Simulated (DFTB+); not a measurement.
**Energy and gradient calculation of C2H9BSiSn**

System: C2H9BSiSn.
Method: GFN2-xTB, R-SCC, dispersion built in (DFTB+ 25.1).

The geometry: force field.

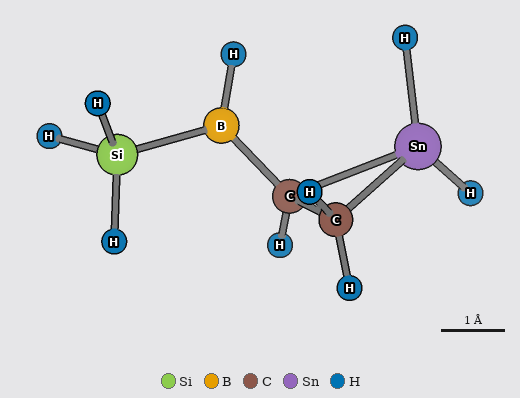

Figure 1. The input geometry (ball-and-stick view, seen at a tilt). Sticks mark near contacts.

Key numbers:

| quantity | value |
| --- | --- |
| outcome | converged |
| total energy | −13.775959 hartree |
| basis functions | 39 |
| largest force | 2.709 eV/Å |
| HOMO | −9.08 eV |
| LUMO | −7.61 eV |
| dipole moment | 0.94 D |
| hardware | 1 thread of Intel Xeon (Granite Rapids), 128 GiB of memory available, shared host |
| peak memory | 0.071 GiB |

Settings noted for this run: scf_conv.

Input file (dftb_in.hsd):
```
# GFN2-XTB energy and gradient
Geometry = GenFormat {
  14 C
  Si B C Sn H
     1  1     -2.032800      1.022700      0.739600
     2  2     -0.272400      0.966300      0.041600
     3  3      0.198400     -0.341100     -0.722700
     4  3      0.575900     -1.486600      0.162200
     5  4      2.379300     -0.660900     -0.567500
     6  5     -2.041100      1.326000      2.176000
     7  5     -2.769500      2.168900      0.066700
     8  5     -2.733700     -0.185700      0.455000
     9  5      0.447300      1.923700      0.180000
    10  5     -0.229300     -0.600800     -1.660600
    11  5      0.318800     -1.351300      1.275500
    12  5      0.270100     -2.470700     -0.271500
    13  5      2.976300      0.759000      0.285300
    14  5      2.899700     -1.098900     -2.130800
}

Hamiltonian = xTB {
  Method = "GFN2-xTB"
  SCCTolerance = 1e-07
}

Analysis = {
  PrintForces = Yes
}

Options = {
  WriteResultsTag = Yes
}

InputVersion = 25.1
```

Launch command:
```bash
dftb+ > dftb.out
```

The program's output:
```
|  DFTB+ development version (commit: a23bfb2)

Reading input file 'dftb_in.hsd'
Parser version: 14

--------------------------------------------------------------------------------

Processed input in HSD format written to 'dftb_pin.hsd'

Starting initialization...
--------------------------------------------------------------------------------
OpenMP threads:              1
Chosen random seed:          1005065833
Current stacksize:           unlimited
Mode:                        Static calculation
Self consistent charges:     Yes
SCC-tolerance:                 0.100000E-06
Max. scc iterations:                    100
Shell resolved Hubbard:      Yes
Spin polarisation:           No
Nr. of up electrons:            14.000000
Nr. of down electrons:          14.000000
Periodic boundaries:         No
Electronic solver:           Relatively robust
Mixer:                       Broyden mixer
Mixing parameter:                  0.200000
Nr. of chrg. vec. in memory:            100
Max. SCC-cycles:                        100
tblite library version:      0.3.0
-> parametrization:          GFN2-xTB
-> repulsion:                Yes
-> dispersion:               Yes
-> halogen bonding:          No
-> electrostatics:           Yes
   -> isotropic:             Yes
   -> anisotropic:           Yes
   -> third-order:           Yes
Electronic temperature:              0.950045E-03 H      0.258520E-01 eV
Initial charges:             Set automatically (system chrg:   0.000E+00)
Included shells:            Si:  s, p, d
                             B:  s, p
                             C:  s, p
                            Sn:  s, p, d
                             H:  s
Extra options:
                             Mulliken analysis
                             Force calculation
Force type                   original

--------------------------------------------------------------------------------

***  Geometry step: 0

 iSCC Total electronic   Diff electronic      SCC error
    1   -0.13755489E+02    0.00000000E+00    0.31602541E+01
    2   -0.13882172E+02   -0.13755489E+02    0.15313919E+01
    3   -0.13889369E+02   -0.12668267E+00    0.19342407E+01
    4   -0.13879377E+02   -0.71970303E-02    0.98174475E+00
    5   -0.13898043E+02    0.99918478E-02    0.54186503E+00
    6   -0.13901190E+02   -0.18665892E-01    0.32390392E+00
    7   -0.13901477E+02   -0.31469071E-02    0.12228530E+00
    8   -0.13902751E+02   -0.28730097E-03    0.29290626E-01
    9   -0.13902820E+02   -0.12740431E-02    0.13857180E-01
   10   -0.13902881E+02   -0.69239168E-04    0.11740997E-01
   11   -0.13902917E+02   -0.60270546E-04    0.13515122E-02
   12   -0.13902907E+02   -0.35953478E-04    0.12261812E-02
   13   -0.13902915E+02    0.10034541E-04    0.39641802E-03
   14   -0.13902914E+02   -0.88783604E-05    0.24832329E-03
   15   -0.13902913E+02    0.16054961E-05    0.54688321E-04
   16   -0.13902913E+02    0.54083268E-06    0.35480953E-04
   17   -0.13902913E+02    0.45863944E-06    0.18195228E-04
   18   -0.13902913E+02    0.22699156E-06    0.64574859E-05
   19   -0.13902913E+02   -0.77656578E-07    0.73259753E-05
   20   -0.13902913E+02   -0.82142371E-07    0.51192964E-06
   21   -0.13902913E+02   -0.17484680E-10    0.12152179E-06
   22   -0.13902913E+02   -0.30230023E-08    0.10543082E-06
   23   -0.13902913E+02    0.36182080E-09    0.32275368E-07

Total Energy:                      -13.7759593361 H         -374.8629 eV
Extrapolated to 0K:                -13.7759593361 H         -374.8629 eV
Total Mermin free energy:          -13.7759593361 H         -374.8629 eV
Force related energy:              -13.7759593361 H         -374.8629 eV

--------------------------------------------------------------------------------
--------------------------------------------------------------------------------
SCC                                    +       0.01 ( 81.7%)       0.01 ( 86.7%)
--------------------------------------------------------------------------------
Missing                                +       0.00 ( 18.3%)       0.00 ( 13.3%)
Total                                  =       0.01 (100.0%)       0.01 (100.0%)
--------------------------------------------------------------------------------
```

File detailed.out:
```
Fermi distribution function

Calculation with static geometry

********************************************************************************
 iSCC Total electronic   Diff electronic      SCC error
   23   -0.13902913E+02    0.36182080E-09    0.32275368E-07
********************************************************************************

 Total charge:    -0.00000000

 Atomic gross charges (e)
 Atom           Charge
    1       0.37027366
    2       0.18756486
    3      -0.16611870
    4      -0.01753230
    5      -0.06528770
    6      -0.12212141
    7      -0.13703204
    8      -0.11965527
    9      -0.12854616
   10       0.01127406
   11       0.01756842
   12       0.03767211
   13       0.05588067
   14       0.07605981

Nr. of electrons (up):     28.00000000
Atom populations (up)
 Atom       Population
    1       3.62972634
    2       2.81243514
    3       4.16611870
    4       4.01753230
    5       4.06528770
    6       1.12212141
    7       1.13703204
    8       1.11965527
    9       1.12854616
   10       0.98872594
   11       0.98243158
   12       0.96232789
   13       0.94411933
   14       0.92394019

l-shell populations (up)
 Atom Sh.   l       Population
    1   1   0       1.39657568
    1   2   1       2.06198100
    1   3   2       0.17116966
    2   1   0       0.99016521
    2   2   1       1.82226994
    3   1   0       1.08344222
    3   2   1       3.08267648
    4   1   0       1.10015452
    4   2   1       2.91737779
    5   1   0       1.84807686
    5   2   1       2.25544129
    5   3   2      -0.03823045
    6   1   0       1.12212141
    7   1   0       1.13703204
    8   1   0       1.11965527
    9   1   0       1.12854616
   10   1   0       0.98872594
   11   1   0       0.98243158
   12   1   0       0.96232789
   13   1   0       0.94411933
   14   1   0       0.92394019

Orbital populations (up)
 Atom Sh.   l   m       Population  Label
    1   1   0   0       1.39657568  s
    1   2   1  -1       0.61880825  p_y
    1   2   1   0       0.64108219  p_z
    1   2   1   1       0.80209056  p_x
    1   3   2  -2       0.06637381  d_xy
    1   3   2  -1       0.00739209  d_yz
    1   3   2   0       0.03118981  d_z2
    1   3   2   1       0.01502021  d_xz
    1   3   2   2       0.05119373  d_x2-y2
    2   1   0   0       0.99016521  s
    2   2   1  -1       0.71614762  p_y
    2   2   1   0       0.32477731  p_z
    2   2   1   1       0.78134500  p_x
    3   1   0   0       1.08344222  s
    3   2   1  -1       1.04010413  p_y
    3   2   1   0       1.00012291  p_z
    3   2   1   1       1.04244944  p_x
    4   1   0   0       1.10015452  s
    4   2   1  -1       1.00712721  p_y
    4   2   1   0       0.99247725  p_z
    4   2   1   1       0.91777333  p_x
    5   1   0   0       1.84807686  s
    5   2   1  -1       0.84908660  p_y
    5   2   1   0       0.79897944  p_z
    5   2   1   1       0.60737525  p_x
    5   3   2  -2       0.00601175  d_xy
    5   3   2  -1      -0.00907992  d_yz
    5   3   2   0       0.01507963  d_z2
    5   3   2   1      -0.02988475  d_xz
    5   3   2   2      -0.02035715  d_x2-y2
    6   1   0   0       1.12212141  s
    7   1   0   0       1.13703204  s
    8   1   0   0       1.11965527  s
    9   1   0   0       1.12854616  s
   10   1   0   0       0.98872594  s
   11   1   0   0       0.98243158  s
   12   1   0   0       0.96232789  s
   13   1   0   0       0.94411933  s
   14   1   0   0       0.92394019  s

Fermi level:                        -0.3066424905 H           -8.3442 eV
Band energy:                       -13.9283742592 H         -379.0103 eV
TS:                                  0.0000000000 H            0.0000 eV
Band free energy (E-TS):           -13.9283742592 H         -379.0103 eV
Extrapolated E(0K):                -13.9283742592 H         -379.0103 eV
Input / Output electrons (q):     28.0000000000     28.0000000000

Energy H0:                         -13.9367829302 H         -379.2392 eV
Energy SCC:                          0.0338701906 H            0.9217 eV
Total Electronic energy:           -13.9029127395 H         -378.3175 eV
Repulsive energy:                    0.1366774312 H            3.7192 eV
Total energy:                      -13.7759593361 H         -374.8629 eV
Extrapolated to 0:                 -13.7759593361 H         -374.8629 eV
Total Mermin free energy:          -13.7759593361 H         -374.8629 eV
Force related energy:              -13.7759593361 H         -374.8629 eV

Non-constrained calculation

SCC converged

Total Forces
    1     -0.012777997870      0.026487737779      0.002872329288
    2      0.020899888219      0.000399396065     -0.013770023417
    3      0.009380220481      0.022080127319      0.019342540173
    4     -0.039739503867     -0.004326622868      0.009415535683
    5      0.046828757189     -0.016775385228      0.017347590981
    6     -0.003962501056     -0.001714705769      0.001557666043
    7      0.003399607257     -0.010742189148      0.006687351202
    8     -0.013161893404     -0.013801952409      0.000193629281
    9     -0.006306625718     -0.010805670106     -0.003585261056
   10     -0.009380767248     -0.003036635813     -0.007398657297
   11      0.012628792301     -0.007800177603     -0.034523045647
   12      0.009850969003      0.015045514486      0.015100310397
   13     -0.009481506636     -0.005297683221     -0.015165108821
   14     -0.008177438651      0.010288246516      0.001925143192

Maximal derivative component:        0.468288E-01 au

Dipole moment:   -0.11875473   -0.33939138   -0.08832231 au
Dipole moment:   -0.30184443   -0.86264691   -0.22449294 Debye
```

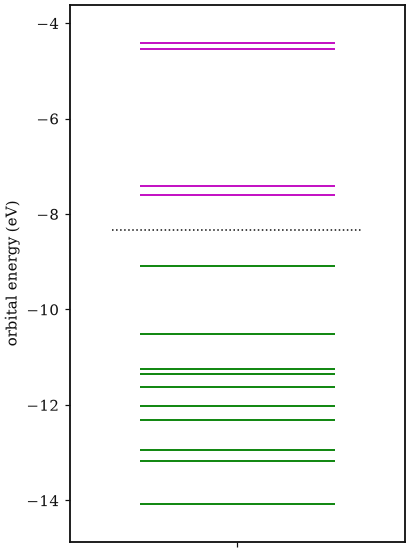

Figure 2. Orbital energies near the frontier; the dotted line parts filled from empty levels, and levels within 0.02 eV of each other stand side by side. Highest filled −9.08 eV, lowest empty −7.61 eV, 1.47 eV apart.

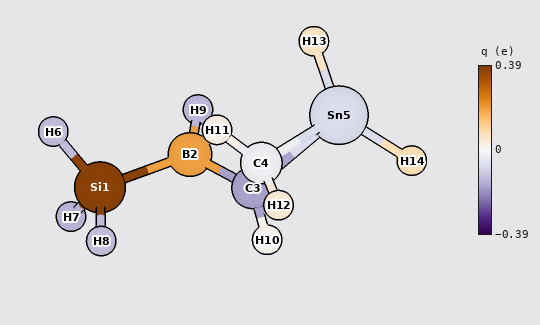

Figure 3. Mulliken charges, as the colour of each atom (ball-and-stick view, seen at a tilt; atoms are numbered from 1 in the order of the input). By element: Si +0.37, B +0.19, C −0.17 to −0.02, Sn −0.07 and H −0.14 to +0.08 e.

The DFTB+ run behind this (14 atoms in its input) needed 0.04 s of wall time on one thread of Intel Xeon 6975P-C (Granite Rapids). The machine was shared with other jobs.
